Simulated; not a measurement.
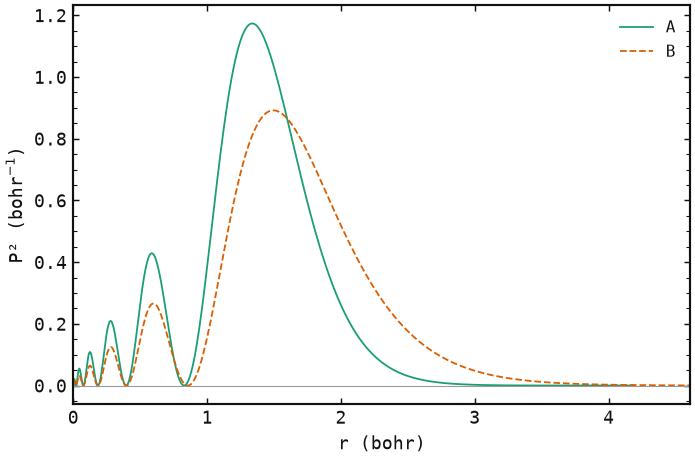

Two charge states of plutonium were computed: Pu¹³⁺ in [Kr] 4d10 4f14 5s2 5p5 5d10 5f2 6s2 (high spin); Pu⁺ in [Rn] 5f6 7s1 (high spin). Method: non-relativistic Kohn-Sham, PBE, spin-polarised, spherical densities, point nucleus; computed with the in-house radial solver.

The plot shows P² of the 6s up orbital in both runs.

### Assign A and B.

A is Pu¹³⁺ in [Kr] 4d10 4f14 5s2 5p5 5d10 5f2 6s2 (high spin) (⟨r⟩ = 1.36 bohr, eigenvalue −211.9 eV); B is Pu⁺ in [Rn] 5f6 7s1 (high spin) (⟨r⟩ = 1.65 bohr, eigenvalue −41.6 eV). Fewer electrons screen less, so the orbital shrinks.

Timing: of two timed runs behind this, the shorter took 0.26 s of wall time and the longer 0.28 s, on one thread (processor not recorded).
